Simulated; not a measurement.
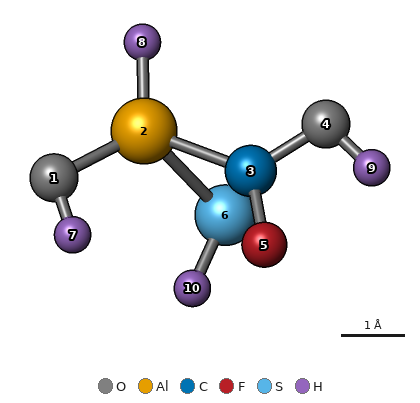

*The starting structure (ball-and-stick view, seen at a tilt; atoms are numbered from 1 in the order of the input). Sticks mark near contacts.*

**CH$_{4}$AlFO$_{2}$S: molecular dynamics (part 1 of 4)**

System: CH$_{4}$AlFO$_{2}$S.
Method: UKS B3LYP-D4/STO-3G.

It belongs to a series of runs on one base structure; here: dynamics from the start. Figures and captions count atoms from 1; the log counts them from 0 in places.

**The input**
```yaml
crystal:
  periodic: [false, false, false]
  atoms:
    - { symbol: O, position_ang: [-0.342622, -1.965127, -1.361611] }
    - { symbol: Al, position_ang: [-0.861064, -0.416161, -0.825032] }
    - { symbol: C, position_ang: [-0.068516, 0.246759, 0.850338] }
    - { symbol: O, position_ang: [-0.65523, 1.23514, 1.66451] }
    - { symbol: F, position_ang: [1.076834, -0.213548, 1.470766] }
    - { symbol: S, position_ang: [0.714256, 1.218899, -0.993583] }
    - { symbol: H, position_ang: [0.56786, -2.118954, -0.91674] }
    - { symbol: H, position_ang: [-2.230686, 0.073407, -1.149605] }
    - { symbol: H, position_ang: [0.110409, 1.527897, 2.293844] }
    - { symbol: H, position_ang: [1.771758, 0.360686, -1.029985] }
magnetization:
  spin_polarized: true
basis:
  gaussian: { orbitals: STO-3G }
hamiltonian:
  xc: b3lyp
  dispersion: d4
md:
  timestep: 1.0
  n_steps: 345
  ensemble: nvt_langevin
  temperature: 300.0
  initial_velocities: maxwell_boltzmann
  seed: 1993
  friction: 0.005
```

Hardware: 2 threads of Arm Neoverse N1, 16 GiB of memory available, shared host.

Command:
```bash
dft run input.yaml --threads 2 --pin off --max-ram 3072MiB --backend cpu --events-out ev --progress --plain --runs-dir out
```

**What the program printed**
```
Engine: dft, aarch64-unknown-linux-gnu
Functional definition: B3LYP
  parameter a0 = 0.2
  parameter ax = 0.72
  parameter ac = 0.81
  exchange = (1 - a0 - ax)*slater_x + ax*b88_x + a0*exact_x
  correlation = (1 - ac)*vwn_rpa_c + ac*lyp_c
593 factors; integrals over basis functions are off by at most 2.1e-5 eV
mean field evaluation 1: about -25033.2954 eV, gradient 2.3e1 eV
mean field evaluation 2: about -25027.9898 eV, gradient 4.1e1 eV
mean field evaluation 4: about -25036.9173 eV, gradient 9.9e-1 eV
mean field evaluation 8: about -25036.9004 eV, gradient 1.7e-2 eV
mean field evaluation 16: about -25036.9004 eV, gradient 6.8e-6 eV
mean field -25036.90037634 eV, -920.0891182098 hartree, gradient 6.8e-6 eV, S^2 0.000000; 0 other end points of the search recorded, 0 dependent functions left out
the calculation of the forces begins
reference -25036.90056172 eV, -920.0891250224 hartree; 32, 32 occupied and 10, 10 virtual orbitals, 593 factors
md step     0: t =     0.00 fs  T =   270.0 K  F+E_penalty+E_count = -25037.30188127 eV  E_kin = 0.349002 eV  (28 SCF iters)
these checks for a lower state are left out or cut short: starts, cluster_reference, orbital_swaps, neighbouring_geometries, increment
593 factors; integrals over basis functions are off by at most 2.1e-5 eV
mean field -25036.88887273 eV, -920.0886954599 hartree, gradient 2.6e-5 eV, S^2 0.000000; 0 other end points of the search recorded, 0 dependent functions left out
the calculation of the forces begins
reference -25036.88905799 eV, -920.0887022683 hartree; 32, 32 occupied and 10, 10 virtual orbitals, 593 factors
md step     1: t =     1.00 fs  T =   256.4 K  F+E_penalty+E_count = -25037.29090607 eV  E_kin = 0.331381 eV  (27 SCF iters, 3 dispersion substeps)
[... from here on the SCF iterations and repeated set-up lines of each step are left out, up to the last step ...]
md step     2: t =     2.00 fs  T =   232.3 K  F+E_penalty+E_count = -25037.26859843 eV  E_kin = 0.300258 eV  (28 SCF iters, 3 dispersion substeps)
md step     3: t =     3.00 fs  T =   223.3 K  F+E_penalty+E_count = -25037.24486779 eV  E_kin = 0.288692 eV  (29 SCF iters, 3 dispersion substeps)
md step     4: t =     4.00 fs  T =   194.5 K  F+E_penalty+E_count = -25037.22348936 eV  E_kin = 0.251384 eV  (29 SCF iters, 3 dispersion substeps)
md step     5: t =     5.00 fs  T =   178.2 K  F+E_penalty+E_count = -25037.20019601 eV  E_kin = 0.230297 eV  (29 SCF iters, 3 dispersion substeps)
md step     6: t =     6.00 fs  T =   139.1 K  F+E_penalty+E_count = -25037.17293453 eV  E_kin = 0.179843 eV  (29 SCF iters, 3 dispersion substeps)
md step     7: t =     7.00 fs  T =   118.6 K  F+E_penalty+E_count = -25037.15272482 eV  E_kin = 0.153327 eV  (28 SCF iters, 3 dispersion substeps)
md step     8: t =     8.00 fs  T =   106.4 K  F+E_penalty+E_count = -25037.14293646 eV  E_kin = 0.137586 eV  (28 SCF iters, 3 dispersion substeps)
md step     9: t =     9.00 fs  T =   120.7 K  F+E_penalty+E_count = -25037.14103658 eV  E_kin = 0.155982 eV  (28 SCF iters, 3 dispersion substeps)
md step    10: t =    10.00 fs  T =   125.9 K  F+E_penalty+E_count = -25037.14244061 eV  E_kin = 0.162790 eV  (28 SCF iters, 3 dispersion substeps)
md step    11: t =    11.00 fs  T =   126.2 K  F+E_penalty+E_count = -25037.14759256 eV  E_kin = 0.163136 eV  (28 SCF iters, 3 dispersion substeps)
md step    12: t =    12.00 fs  T =   130.9 K  F+E_penalty+E_count = -25037.15559023 eV  E_kin = 0.169204 eV  (29 SCF iters, 3 dispersion substeps)
md step    13: t =    13.00 fs  T =   128.8 K  F+E_penalty+E_count = -25037.15944913 eV  E_kin = 0.166519 eV  (28 SCF iters, 3 dispersion substeps)
md step    14: t =    14.00 fs  T =   112.7 K  F+E_penalty+E_count = -25037.15998521 eV  E_kin = 0.145721 eV  (29 SCF iters, 3 dispersion substeps)
md step    15: t =    15.00 fs  T =   110.1 K  F+E_penalty+E_count = -25037.15864998 eV  E_kin = 0.142298 eV  (28 SCF iters, 3 dispersion substeps)
md step    16: t =    16.00 fs  T =   104.4 K  F+E_penalty+E_count = -25037.15264332 eV  E_kin = 0.134924 eV  (29 SCF iters, 3 dispersion substeps)
md step    17: t =    17.00 fs  T =   104.8 K  F+E_penalty+E_count = -25037.14429620 eV  E_kin = 0.135445 eV  (29 SCF iters, 3 dispersion substeps)
md step    18: t =    18.00 fs  T =   109.8 K  F+E_penalty+E_count = -25037.13819072 eV  E_kin = 0.141864 eV  (29 SCF iters, 3 dispersion substeps)
md step    19: t =    19.00 fs  T =   107.6 K  F+E_penalty+E_count = -25037.13338084 eV  E_kin = 0.139092 eV  (28 SCF iters, 3 dispersion substeps)
md step    20: t =    20.00 fs  T =   105.0 K  F+E_penalty+E_count = -25037.13069917 eV  E_kin = 0.135709 eV  (29 SCF iters, 3 dispersion substeps)
md step    21: t =    21.00 fs  T =   114.9 K  F+E_penalty+E_count = -25037.13746407 eV  E_kin = 0.148469 eV  (30 SCF iters, 3 dispersion substeps)
md step    22: t =    22.00 fs  T =   137.3 K  F+E_penalty+E_count = -25037.14990097 eV  E_kin = 0.177531 eV  (30 SCF iters, 3 dispersion substeps)
md step    23: t =    23.00 fs  T =   141.3 K  F+E_penalty+E_count = -25037.15895995 eV  E_kin = 0.182603 eV  (30 SCF iters, 3 dispersion substeps)
md step    24: t =    24.00 fs  T =   143.8 K  F+E_penalty+E_count = -25037.16035363 eV  E_kin = 0.185826 eV  (30 SCF iters, 3 dispersion substeps)
md step    25: t =    25.00 fs  T =   157.4 K  F+E_penalty+E_count = -25037.16343047 eV  E_kin = 0.203497 eV  (29 SCF iters, 3 dispersion substeps)
md step    26: t =    26.00 fs  T =   163.2 K  F+E_penalty+E_count = -25037.17589363 eV  E_kin = 0.210944 eV  (30 SCF iters, 3 dispersion substeps)
md step    27: t =    27.00 fs  T =   175.6 K  F+E_penalty+E_count = -25037.18978071 eV  E_kin = 0.227024 eV  (30 SCF iters, 3 dispersion substeps)
md step    28: t =    28.00 fs  T =   179.3 K  F+E_penalty+E_count = -25037.19026992 eV  E_kin = 0.231793 eV  (30 SCF iters, 3 dispersion substeps)
md step    29: t =    29.00 fs  T =   183.5 K  F+E_penalty+E_count = -25037.17552601 eV  E_kin = 0.237182 eV  (30 SCF iters, 3 dispersion substeps)
md step    30: t =    30.00 fs  T =   177.1 K  F+E_penalty+E_count = -25037.16053691 eV  E_kin = 0.228936 eV  (30 SCF iters, 3 dispersion substeps)
md step    31: t =    31.00 fs  T =   174.6 K  F+E_penalty+E_count = -25037.15543861 eV  E_kin = 0.225707 eV  (30 SCF iters, 3 dispersion substeps)
md step    32: t =    32.00 fs  T =   180.5 K  F+E_penalty+E_count = -25037.15022302 eV  E_kin = 0.233284 eV  (30 SCF iters, 3 dispersion substeps)
md step    33: t =    33.00 fs  T =   174.3 K  F+E_penalty+E_count = -25037.13124507 eV  E_kin = 0.225249 eV  (30 SCF iters, 3 dispersion substeps)
md step    34: t =    34.00 fs  T =   168.6 K  F+E_penalty+E_count = -25037.10627851 eV  E_kin = 0.217876 eV  (30 SCF iters, 3 dispersion substeps)
md step    35: t =    35.00 fs  T =   150.2 K  F+E_penalty+E_count = -25037.08662347 eV  E_kin = 0.194118 eV  (30 SCF iters, 3 dispersion substeps)
md step    36: t =    36.00 fs  T =   147.4 K  F+E_penalty+E_count = -25037.07158745 eV  E_kin = 0.190493 eV  (30 SCF iters, 3 dispersion substeps)
md step    37: t =    37.00 fs  T =   138.4 K  F+E_penalty+E_count = -25037.05771118 eV  E_kin = 0.178897 eV  (30 SCF iters, 3 dispersion substeps)
md step    38: t =    38.00 fs  T =   148.6 K  F+E_penalty+E_count = -25037.05090068 eV  E_kin = 0.192017 eV  (28 SCF iters, 3 dispersion substeps)
md step    39: t =    39.00 fs  T =   146.9 K  F+E_penalty+E_count = -25037.04974292 eV  E_kin = 0.189874 eV  (31 SCF iters, 3 dispersion substeps)
md step    40: t =    40.00 fs  T =   148.9 K  F+E_penalty+E_count = -25037.04805121 eV  E_kin = 0.192445 eV  (31 SCF iters, 3 dispersion substeps)
md step    41: t =    41.00 fs  T =   140.5 K  F+E_penalty+E_count = -25037.04284040 eV  E_kin = 0.181576 eV  (31 SCF iters, 3 dispersion substeps)
md step    42: t =    42.00 fs  T =   141.1 K  F+E_penalty+E_count = -25037.04430863 eV  E_kin = 0.182362 eV  (31 SCF iters, 3 dispersion substeps)
md step    43: t =    43.00 fs  T =   158.9 K  F+E_penalty+E_count = -25037.06085996 eV  E_kin = 0.205407 eV  (30 SCF iters, 3 dispersion substeps)
md step    44: t =    44.00 fs  T =   179.2 K  F+E_penalty+E_count = -25037.08424665 eV  E_kin = 0.231633 eV  (30 SCF iters, 3 dispersion substeps)
md step    45: t =    45.00 fs  T =   192.5 K  F+E_penalty+E_count = -25037.09616445 eV  E_kin = 0.248826 eV  (30 SCF iters, 3 dispersion substeps)
md step    46: t =    46.00 fs  T =   187.4 K  F+E_penalty+E_count = -25037.08567556 eV  E_kin = 0.242271 eV  (30 SCF iters, 3 dispersion substeps)
md step    47: t =    47.00 fs  T =   173.4 K  F+E_penalty+E_count = -25037.06972428 eV  E_kin = 0.224099 eV  (30 SCF iters, 3 dispersion substeps)
md step    48: t =    48.00 fs  T =   175.1 K  F+E_penalty+E_count = -25037.07984075 eV  E_kin = 0.226318 eV  (30 SCF iters, 3 dispersion substeps)
md step    49: t =    49.00 fs  T =   198.5 K  F+E_penalty+E_count = -25037.11229635 eV  E_kin = 0.256601 eV  (30 SCF iters, 3 dispersion substeps)
md step    50: t =    50.00 fs  T =   219.0 K  F+E_penalty+E_count = -25037.14339040 eV  E_kin = 0.283084 eV  (30 SCF iters, 3 dispersion substeps)
md step    51: t =    51.00 fs  T =   220.1 K  F+E_penalty+E_count = -25037.15137623 eV  E_kin = 0.284544 eV  (30 SCF iters, 3 dispersion substeps)
md step    52: t =    52.00 fs  T =   217.6 K  F+E_penalty+E_count = -25037.14554059 eV  E_kin = 0.281303 eV  (30 SCF iters, 3 dispersion substeps)
md step    53: t =    53.00 fs  T =   223.2 K  F+E_penalty+E_count = -25037.14990326 eV  E_kin = 0.288558 eV  (29 SCF iters, 3 dispersion substeps)
md step    54: t =    54.00 fs  T =   221.9 K  F+E_penalty+E_count = -25037.17064196 eV  E_kin = 0.286770 eV  (29 SCF iters, 3 dispersion substeps)
md step    55: t =    55.00 fs  T =   223.8 K  F+E_penalty+E_count = -25037.18798510 eV  E_kin = 0.289336 eV  (29 SCF iters, 3 dispersion substeps)
md step    56: t =    56.00 fs  T =   238.4 K  F+E_penalty+E_count = -25037.19456278 eV  E_kin = 0.308218 eV  (29 SCF iters, 3 dispersion substeps)
md step    57: t =    57.00 fs  T =   215.0 K  F+E_penalty+E_count = -25037.19375303 eV  E_kin = 0.277897 eV  (27 SCF iters, 3 dispersion substeps)
md step    58: t =    58.00 fs  T =   206.3 K  F+E_penalty+E_count = -25037.18461990 eV  E_kin = 0.266658 eV  (28 SCF iters, 3 dispersion substeps)
md step    59: t =    59.00 fs  T =   190.6 K  F+E_penalty+E_count = -25037.17081314 eV  E_kin = 0.246341 eV  (28 SCF iters, 3 dispersion substeps)
md step    60: t =    60.00 fs  T =   188.5 K  F+E_penalty+E_count = -25037.15829740 eV  E_kin = 0.243655 eV  (28 SCF iters, 3 dispersion substeps)
md step    61: t =    61.00 fs  T =   206.8 K  F+E_penalty+E_count = -25037.14895456 eV  E_kin = 0.267268 eV  (28 SCF iters, 3 dispersion substeps)
md step    62: t =    62.00 fs  T =   204.5 K  F+E_penalty+E_count = -25037.14120674 eV  E_kin = 0.264291 eV  (28 SCF iters, 3 dispersion substeps)
md step    63: t =    63.00 fs  T =   196.7 K  F+E_penalty+E_count = -25037.12797884 eV  E_kin = 0.254293 eV  (28 SCF iters, 3 dispersion substeps)
md step    64: t =    64.00 fs  T =   180.3 K  F+E_penalty+E_count = -25037.10645177 eV  E_kin = 0.233019 eV  (27 SCF iters, 3 dispersion substeps)
md step    65: t =    65.00 fs  T =   159.3 K  F+E_penalty+E_count = -25037.08846788 eV  E_kin = 0.205954 eV  (28 SCF iters, 3 dispersion substeps)
md step    66: t =    66.00 fs  T =   153.9 K  F+E_penalty+E_count = -25037.08516333 eV  E_kin = 0.198880 eV  (28 SCF iters, 3 dispersion substeps)
md step    67: t =    67.00 fs  T =   163.8 K  F+E_penalty+E_count = -25037.09170679 eV  E_kin = 0.211726 eV  (28 SCF iters, 3 dispersion substeps)
md step    68: t =    68.00 fs  T =   170.8 K  F+E_penalty+E_count = -25037.09570572 eV  E_kin = 0.220820 eV  (28 SCF iters, 3 dispersion substeps)
md step    69: t =    69.00 fs  T =   165.6 K  F+E_penalty+E_count = -25037.09255865 eV  E_kin = 0.214037 eV  (28 SCF iters, 3 dispersion substeps)
md step    70: t =    70.00 fs  T =   157.3 K  F+E_penalty+E_count = -25037.08751223 eV  E_kin = 0.203279 eV  (28 SCF iters, 3 dispersion substeps)
md step    71: t =    71.00 fs  T =   165.8 K  F+E_penalty+E_count = -25037.08602675 eV  E_kin = 0.214278 eV  (27 SCF iters, 3 dispersion substeps)
md step    72: t =    72.00 fs  T =   167.2 K  F+E_penalty+E_count = -25037.09350652 eV  E_kin = 0.216172 eV  (28 SCF iters, 3 dispersion substeps)
md step    73: t =    73.00 fs  T =   194.3 K  F+E_penalty+E_count = -25037.10035932 eV  E_kin = 0.251141 eV  (28 SCF iters, 3 dispersion substeps)
md step    74: t =    74.00 fs  T =   199.8 K  F+E_penalty+E_count = -25037.09090103 eV  E_kin = 0.258199 eV  (28 SCF iters, 3 dispersion substeps)
md step    75: t =    75.00 fs  T =   189.1 K  F+E_penalty+E_count = -25037.07898599 eV  E_kin = 0.244369 eV  (28 SCF iters, 3 dispersion substeps)
md step    76: t =    76.00 fs  T =   185.0 K  F+E_penalty+E_count = -25037.07833814 eV  E_kin = 0.239116 eV  (28 SCF iters, 3 dispersion substeps)
md step    77: t =    77.00 fs  T =   183.4 K  F+E_penalty+E_count = -25037.08883030 eV  E_kin = 0.237121 eV  (29 SCF iters, 3 dispersion substeps)
md step    78: t =    78.00 fs  T =   200.1 K  F+E_penalty+E_count = -25037.10560622 eV  E_kin = 0.258686 eV  (28 SCF iters, 3 dispersion substeps)
md step    79: t =    79.00 fs  T =   201.7 K  F+E_penalty+E_count = -25037.11642316 eV  E_kin = 0.260690 eV  (29 SCF iters, 3 dispersion substeps)
md step    80: t =    80.00 fs  T =   207.8 K  F+E_penalty+E_count = -25037.11154798 eV  E_kin = 0.268659 eV  (29 SCF iters, 3 dispersion substeps)
md step    81: t =    81.00 fs  T =   198.1 K  F+E_penalty+E_count = -25037.09750864 eV  E_kin = 0.256034 eV  (28 SCF iters, 3 dispersion substeps)
md step    82: t =    82.00 fs  T =   202.0 K  F+E_penalty+E_count = -25037.09844629 eV  E_kin = 0.261070 eV  (30 SCF iters, 3 dispersion substeps)
md step    83: t =    83.00 fs  T =   227.5 K  F+E_penalty+E_count = -25037.11786824 eV  E_kin = 0.294072 eV  (29 SCF iters, 3 dispersion substeps)
md step    84: t =    84.00 fs  T =   232.0 K  F+E_penalty+E_count = -25037.12734528 eV  E_kin = 0.299927 eV  (29 SCF iters, 3 dispersion substeps)
md step    85: t =    85.00 fs  T =   230.7 K  F+E_penalty+E_count = -25037.11073781 eV  E_kin = 0.298144 eV  (29 SCF iters, 3 dispersion substeps)
md step    86: t =    86.00 fs  T =   214.9 K  F+E_penalty+E_count = -25037.08189166 eV  E_kin = 0.277818 eV  (31 SCF iters, 3 dispersion substeps)
md step    87: t =    87.00 fs  T =   216.8 K  F+E_penalty+E_count = -25037.07072869 eV  E_kin = 0.280279 eV  (31 SCF iters, 3 dispersion substeps)
md step    88: t =    88.00 fs  T =   225.5 K  F+E_penalty+E_count = -25037.07748983 eV  E_kin = 0.291517 eV  (31 SCF iters, 3 dispersion substeps)
md step    89: t =    89.00 fs  T =   230.7 K  F+E_penalty+E_count = -25037.07386396 eV  E_kin = 0.298237 eV  (31 SCF iters, 3 dispersion substeps)
md step    90: t =    90.00 fs  T =   219.8 K  F+E_penalty+E_count = -25037.05370417 eV  E_kin = 0.284092 eV  (29 SCF iters, 3 dispersion substeps)
md step    91: t =    91.00 fs  T =   204.1 K  F+E_penalty+E_count = -25037.03402292 eV  E_kin = 0.263877 eV  (30 SCF iters, 3 dispersion substeps)
md step    92: t =    92.00 fs  T =   190.4 K  F+E_penalty+E_count = -25037.02546280 eV  E_kin = 0.246078 eV  (30 SCF iters, 3 dispersion substeps)
md step    93: t =    93.00 fs  T =   208.7 K  F+E_penalty+E_count = -25037.02432228 eV  E_kin = 0.269813 eV  (30 SCF iters, 3 dispersion substeps)
md step    94: t =    94.00 fs  T =   200.6 K  F+E_penalty+E_count = -25037.02729437 eV  E_kin = 0.259297 eV  (30 SCF iters, 3 dispersion substeps)
md step    95: t =    95.00 fs  T =   199.0 K  F+E_penalty+E_count = -25037.02919997 eV  E_kin = 0.257174 eV  (29 SCF iters, 3 dispersion substeps)
md step    96: t =    96.00 fs  T =   186.5 K  F+E_penalty+E_count = -25037.02960134 eV  E_kin = 0.241067 eV  (29 SCF iters, 3 dispersion substeps)
md step    97: t =    97.00 fs  T =   205.8 K  F+E_penalty+E_count = -25037.03973130 eV  E_kin = 0.266050 eV  (28 SCF iters, 3 dispersion substeps)
md step    98: t =    98.00 fs  T =   211.1 K  F+E_penalty+E_count = -25037.05322537 eV  E_kin = 0.272908 eV  (29 SCF iters, 3 dispersion substeps)
md step    99: t =    99.00 fs  T =   226.4 K  F+E_penalty+E_count = -25037.06253084 eV  E_kin = 0.292615 eV  (29 SCF iters, 3 dispersion substeps)
```

Cost: the B3LYP-D4/STO-3G dynamics run behind this (10 atoms in its input) took 22 min on 2 threads of Arm Neoverse N1. The machine was shared, so the time is rough. The program was a development build.
